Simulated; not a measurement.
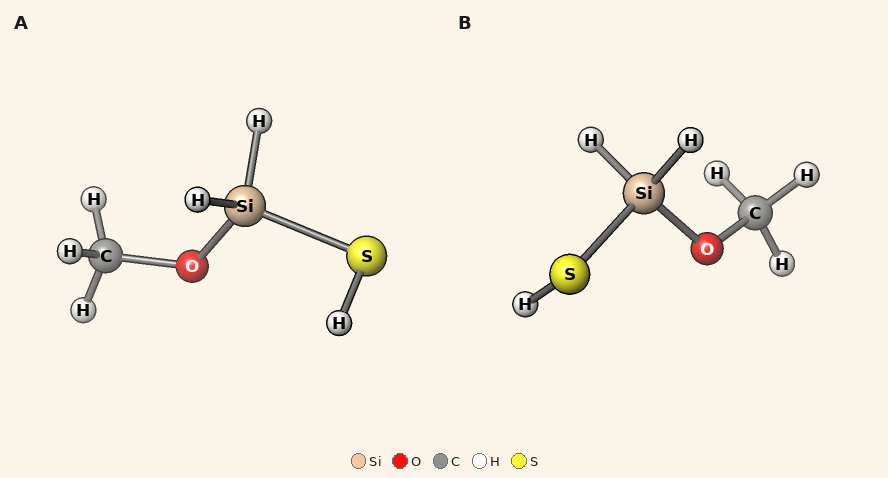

Depth is shown by fading: the farther an atom, the more it takes the colour of the background. Computed geometry: PBE0-D4/def2-TZVP optimisation.

### Can A be turned into B by a rotation alone?

Yes. They are the same structure, CH6OSSi, seen from two directions: a rotation takes one into the other. The geometry is chiral (C1), so its mirror image would differ.

The PBE0-D4/def2-TZVP relaxation behind this (10 atoms in its input) took 18 s on 4 threads (processor not recorded). The program was a development build.
